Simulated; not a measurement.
A series of calculations on SiN$_{2}$H$_{6}$ and related structures

### Relaxation

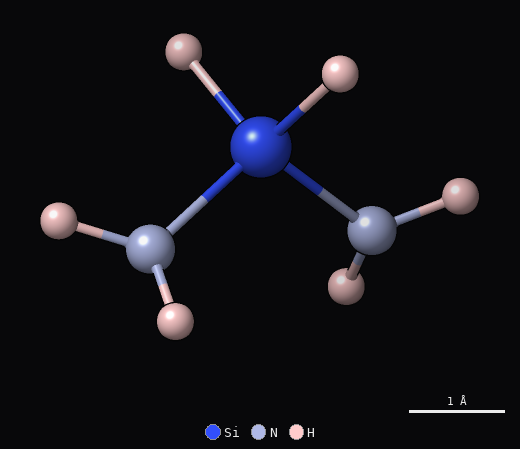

SiN₂H₆, before the relaxation. A ball-and-stick model, seen at a tilt.



Level of theory: RKS PBE0-D4/def2-TZVP.

Input file:
```yaml
crystal:
  periodic: [false, false, false]
  atoms:
    - {symbol: Si, position_ang: [0.291680, 1.337743, -1.293857]}
    - {symbol: N, position_ang: [0.611450, -0.326359, -1.148794]}
    - {symbol: H, position_ang: [-0.223595, 1.721362, 0.057767]}
    - {symbol: H, position_ang: [1.439092, 2.247159, -1.597690]}
    - {symbol: N, position_ang: [-0.765224, 1.600188, -2.619315]}
    - {symbol: H, position_ang: [0.786556, -0.742365, -0.236181]}
    - {symbol: H, position_ang: [1.016777, -0.849379, -1.906984]}
    - {symbol: H, position_ang: [-1.659924, 1.141288, -2.669611]}
    - {symbol: H, position_ang: [-0.767633, 2.483740, -3.100811]}
basis:
  gaussian: {orbitals: def2-TZVP}
hamiltonian: {xc: pbe0, dispersion: d4}
relax: {f_tol: 0.005, max_steps: 200}
```

Command:
```bash
dft run in.yaml --threads 8 --pin off --events-out ev --progress --plain --max-ram 19148MiB
```

Predict the outcome.

Answer. H9 moves most after the best rigid fit: 0.041 Å. Largest moves by element: H 0.041 Å, Si 0.018 Å, N 0.010 Å. Near-neighbour distances that change, for instance: N2–H6 1.018 → 1.006 Å, Si1–N2 1.701 → 1.711 Å, Si1–N5 1.715 → 1.711 Å. After 4 geometry steps the energy has fallen by 0.008 eV. The largest force component goes from 0.54 to 0.0027 eV/Å.

Final geometry:

```xyz
9

Si    0.2831    1.3504   -1.2850
N     0.6038   -0.3249   -1.1508
H    -0.2299    1.7143    0.0686
H     1.4401    2.2428   -1.5899
N    -0.7698    1.5981   -2.6108
H     0.8036   -0.7359   -0.2547
H     1.0153   -0.8464   -1.9071
H    -1.6719    1.1538   -2.6586
H    -0.7451    2.4611   -3.1271
```

### Relaxation

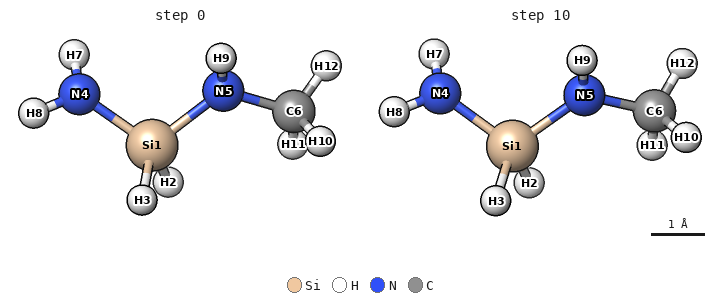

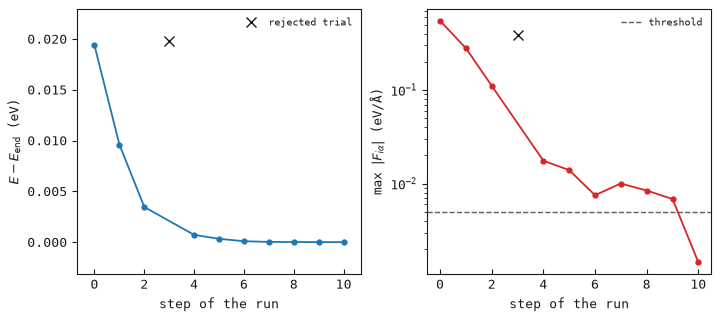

First and last geometry of a relaxation of CH₈N₂Si, with the history of the run. The picture is a ball-and-stick view, seen face on.

It is one of the separated products of a reaction.

Theory: RKS PBE0-D4/def2-TZVP. (force threshold 0.005 eV/Å; at most 200 steps)

### Did the run converge, and what did it change?

It converged. After 9 accepted moves (10 points after the start) the energy has fallen by 0.019 eV. The largest force component goes from 0.55 to 0.0014 eV/Å. The line search rejected the trial step at point 3 of the run, counted from 0. The largest move after the best rigid fit is that of H10, 0.14 Å. Largest moves by element: H 0.14 Å, N 0.13 Å, Si 0.02 Å, C 0.02 Å. Near-neighbour distances that change, for instance: Si1–N5 1.728 → 1.710 Å, Si1–N4 1.702 → 1.711 Å, N4–H7 1.015 → 1.006 Å, N5–C6 1.449 → 1.444 Å. Bond angles that change, for instance: Si1–N4–H7 118.9° → 121.8°, H3–Si1–N4 105.7° → 103.3°, Si1–N5–C6 123.0° → 125.4°.

### Reaction

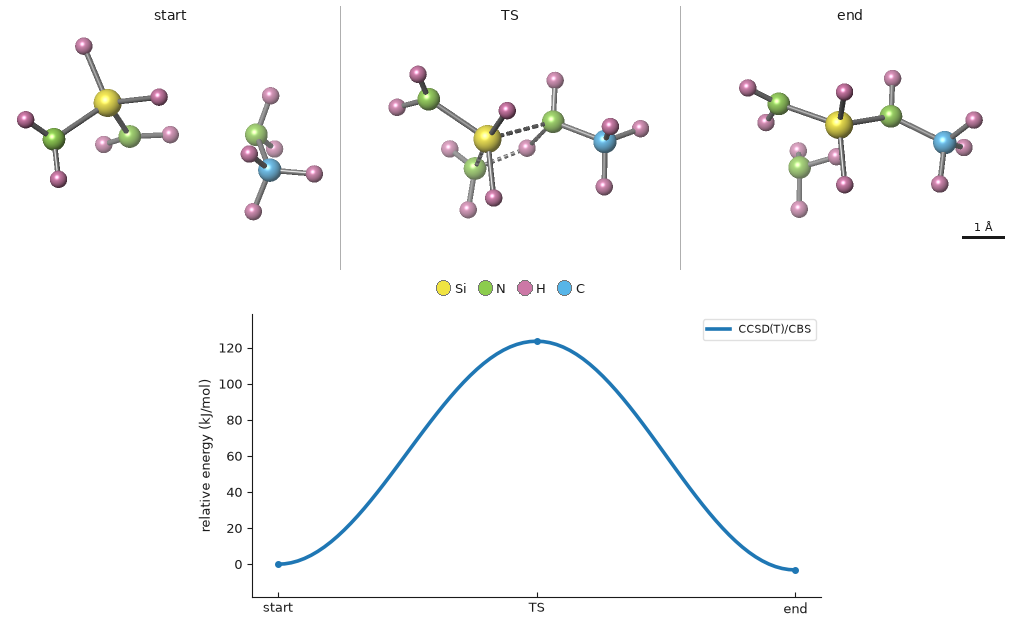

A reaction step of CH11N3Si, with its energy diagram. A ball-and-stick model, seen from a free direction. Dashed sticks mark bonds that form or break.

Stationary points at PBE0-D4/def2-TZVP, single-point energies with CCSD(T)/CBS (def2-TZVPP where no basis is named). The energies are electronic, without zero-point or thermal terms, and both ends are the minima reached downhill from the saddle, with any fragments still in contact. CCSD(T)/CBS stands for a frozen-core estimate: MP2 correlation extrapolated from def2-TZVPP and def2-QZVPP, CCSD(T) minus MP2 from the smaller set.

Describe the step and its energetics.

Answer. Counted by bonded pieces, the start holds CH₅N + SiH₆N₂ and the end holds CH₈N₂Si + NH₃. From the start over the saddle to the end, bonds form: N–Si (4.07 → 1.89 → 1.73 Å), H–N (3.71 → 1.35 → 1.02 Å). Bonds break: N–Si (1.70 → 2.01 → 3.61 Å), H–N (1.01 → 1.24 → 2.38 Å). The saddle has one imaginary mode, 1241i cm⁻¹. With CCSD(T)/CBS the barrier is 123.6 kJ/mol from the start and 126.8 kJ/mol from the end, and the end lies 3.2 kJ/mol below the start.

Wall-clock times, where recorded: PBE0-D4/def2-TZVP relaxation (2 runs, 9 to 12 atoms), 3.4 to 14 s each; PBE0-D4/def2-TZVP vibrational analysis (3 runs, 16 atoms), 2.3 to 2.6 min each. They ran on 8 threads of Arm Neoverse V2. The times give a sense of scale, and aren't a controlled comparison. The hosts were shared, so the times are rough. The program was a development build.
